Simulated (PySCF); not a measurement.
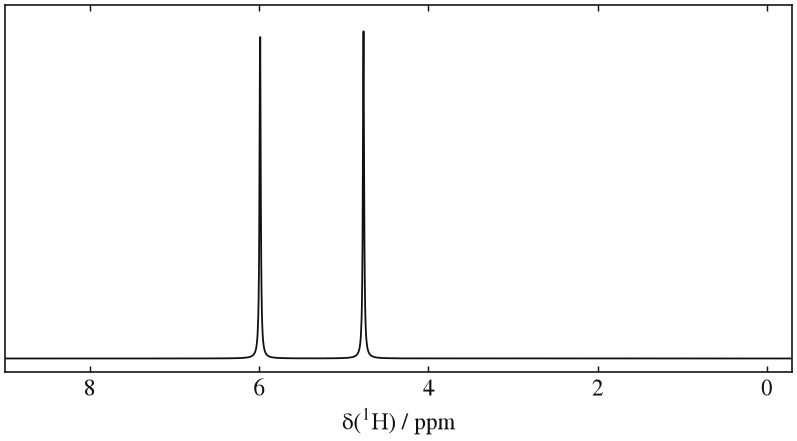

GIAO shifts, PBE0/pcSseg-1, PySCF, at a GFN2-xTB geometry (no frequency check), against TMS for ¹H computed at the same level. Gas phase, fully decoupled, line heights follow the number of nuclei, widths are arbitrary (no quadrupolar broadening); values of one conformer, averaged over methyl-type rotors and exact or near symmetry. Protons on N, O or S are those of the isolated molecule, without hydrogen bonds to neighbours or exchange.

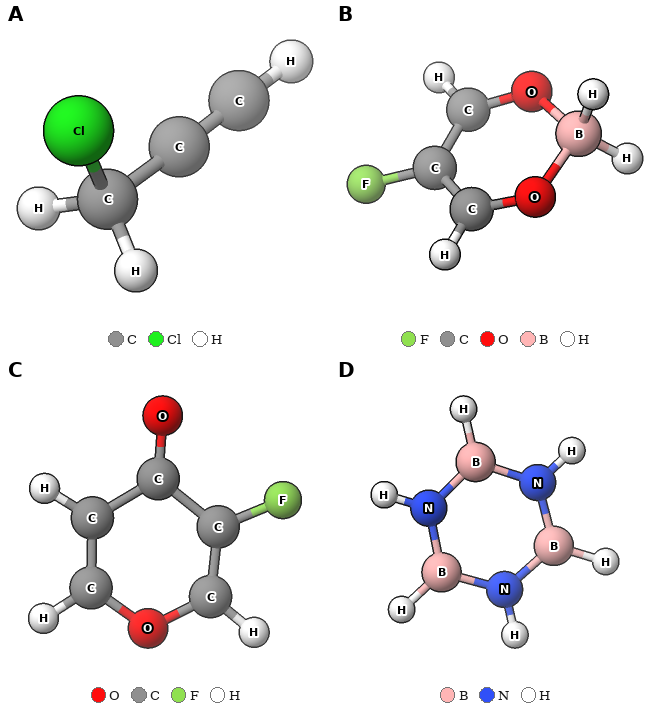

### Which structure fits the spectrum? Choose among the lettered structures.

Structure D, B₃N₃H₆, SMILES B1NBNBN1. Its ¹H signals: 5.99 (3 H), 4.77 (3 H) ppm.

Caveats: the tight-binding geometry is rougher than a DFT one and adds to the error.

Time and hardware: 4 timed runs behind this (PBE0/pcSseg-1 NMR shielding; inputs of 7 to 12 atoms) needed 3.5 to 29 s of wall time each, on one thread of various AMD EPYC, Arm Neoverse and Intel Xeon processors. The hosts were shared with other jobs.
